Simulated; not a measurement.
LuH₂ (3 atoms in the cell), run with an electronic-structure code.

```
crystal:
  lattice:
    - [0.0, 2.5097480264, 2.5097480264]
    - [2.5097480264, 0.0, 2.5097480264]
    - [2.5097480264, 2.5097480264, 0.0]
  atoms:
    - { symbol: Lu, position: [0.0, 0.0, 0.0] }
    - { symbol: H, position: [0.25, 0.25, 0.25] }
    - { symbol: H, position: [0.75, 0.75, 0.75] }
basis:
  ecutwfc: 420
  ecutrho_ratio: 4
kpoints:
  mp_grid: { grid: [1, 1, 1] }
hamiltonian:
  xc: pbe
scf:
  occupations: { method: gaussian, width: 0.05 }
  max_iter: 100
output:
  forces: true
  stress: true
```

Run as:
```bash
dft run input.yaml --threads 2 --pin off --max-ram 2662MiB --backend cpu --events-out ev --progress --plain --runs-dir out
```

Question: How does the iteration go?

Answer: It converged, after 7 iterations. The residual falls at every step. The input holds a fault (one k-point for a small cell). The SCF closed all the same, which doesn't make the results meaningful for the real system.

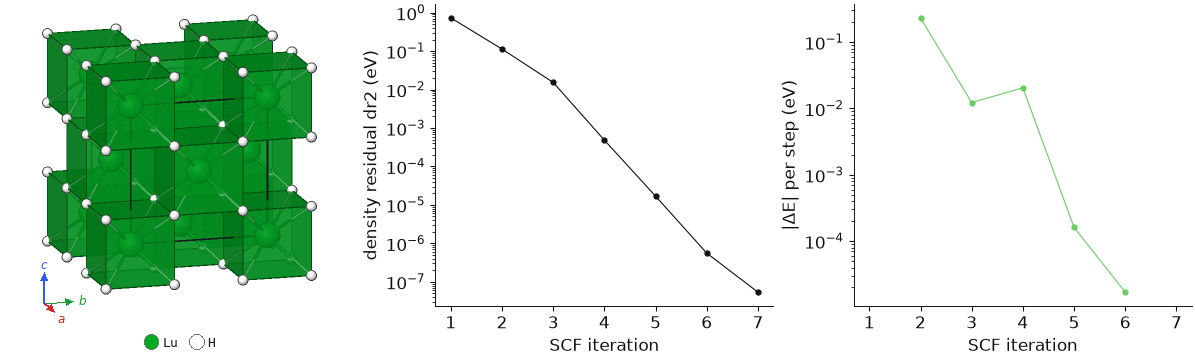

Beside the plot: the structure in its conventional cell.

SCF iterations of a calculation: density residual dr2, step-to-step change of the Harris–Foulkes energy. Energy differences below 3 × 10⁻⁶ eV aren't drawn. The starting density is a sum of atomic densities corrected by a trained network.

Cost: the run behind this (3 atoms in its input) took 0.3 s of wall time on 2 threads of Arm Neoverse V2, with a peak memory of 0.25 GiB. The host was shared, so the time is rough. The program was a development build.
